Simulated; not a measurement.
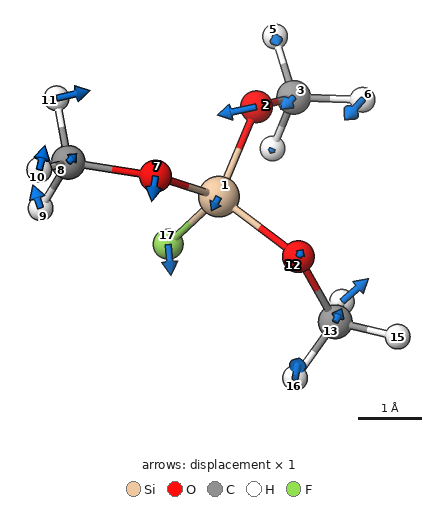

This is a relaxation of C₃H₉FO₃Si. The starting structure is drawn; blue arrows show the displacements, at their true length. The two geometries are superimposed by the best rigid fit.

Style: ball-and-stick. Shown at a tilt.

The run prepares the start of a later molecular dynamics calculation, from a guessed geometry.

The calculation used RKS PBE0-D4/STO-3G. (no spin polarisation; force threshold 0.02 eV/Å; at most 40 steps)

### Describe the change and its energy.

Over 12 geometry steps the energy falls by 67.5 kJ/mol. The largest force component goes from 2.4 to 0.011 eV/Å. The atom that moves furthest after the best rigid fit is an O atom (0.67 Å). By element the largest moves are O 0.67 Å, H 0.63 Å, F 0.53 Å, C 0.34 Å, Si 0.27 Å. Near-neighbour distances that change, for instance: F–Si 1.589 → 1.627 Å, C–O 1.420 → 1.449 Å, O–Si 1.679 → 1.699 Å, C–H 1.110 → 1.105 Å. Among the angles between lasting bonds that change: Si–O–C 125.0° → 111.7°, Si–O–C 125.0° → 113.0°, O–Si–O 109.5° → 104.1°. Among other motions, groups turn about O–Si by about 45°, C–O by about 35°, C–O by about 30°.

Limits of the set-up: STO-3G is a minimal basis, so the numbers are rough.

The PBE0-D4/STO-3G relaxation behind this (17 atoms in its input) took 74 s of wall time on one thread of Arm Neoverse V2, with a peak memory of 0.17 GiB. The command was `dft run input.yaml --threads 1 --pin off --max-ram 2048MiB --backend cpu --events-out ev --progress --plain --runs-dir out`. The host was shared with other jobs. The program was a development build.
